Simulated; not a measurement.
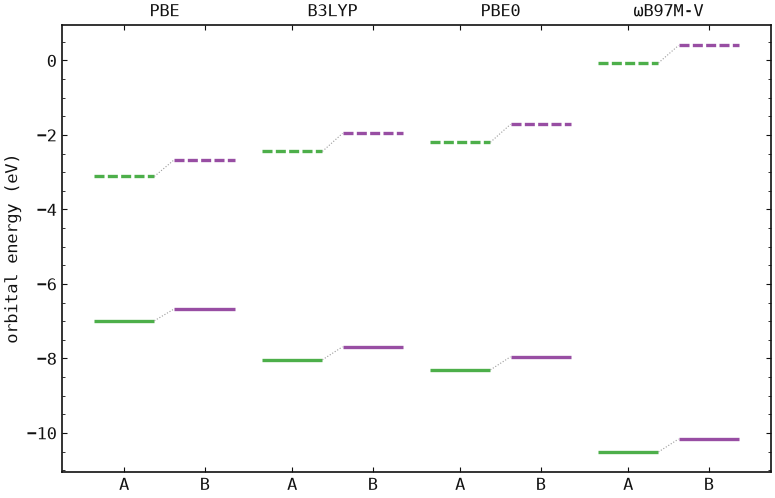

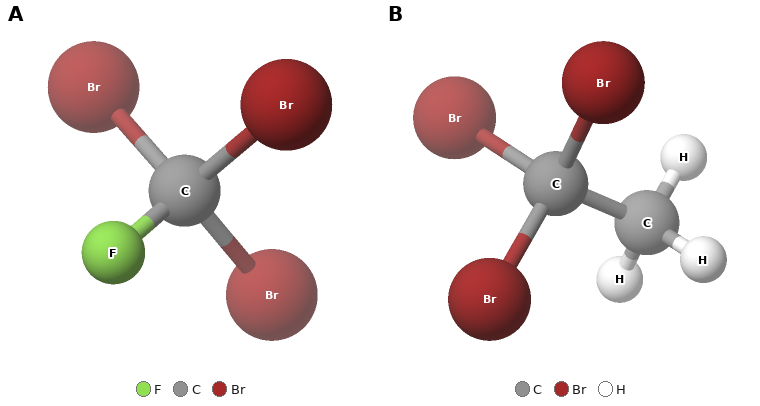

One change: A, CBr₃F (SMILES FC(Br)(Br)Br), becomes B, C₂H₃Br₃ (SMILES CC(Br)(Br)Br). F on C is replaced by CH₃. HOMO (solid) and LUMO (dashed) computed in def2-TZVPP at PBE0-D4/def2-TZVP geometries, both minima by their frequencies, gas phase. Empty levels above zero depend strongly on the basis.

Q: What does the change do to HOMO and LUMO?

A: PBE: the HOMO rises by 0.32 eV, the LUMO rises by 0.45 eV, and the separation goes from 3.88 to 4.01 eV. B3LYP: the HOMO rises by 0.35 eV, the LUMO rises by 0.49 eV, and the separation goes from 5.59 to 5.73 eV. PBE0: the HOMO rises by 0.35 eV, the LUMO rises by 0.48 eV, and the separation goes from 6.11 to 6.24 eV. ωB97M-V: the HOMO rises by 0.35 eV, the LUMO rises by 0.47 eV, and the separation goes from 10.44 to 10.57 eV.

Q: Do the functionals agree on the effect?

A: They agree on the direction for both levels; the HOMO shift lies between 0.32 and 0.35 eV and the LUMO shift between 0.45 and 0.49 eV, while the separations themselves differ by up to 6.6 eV between functionals.
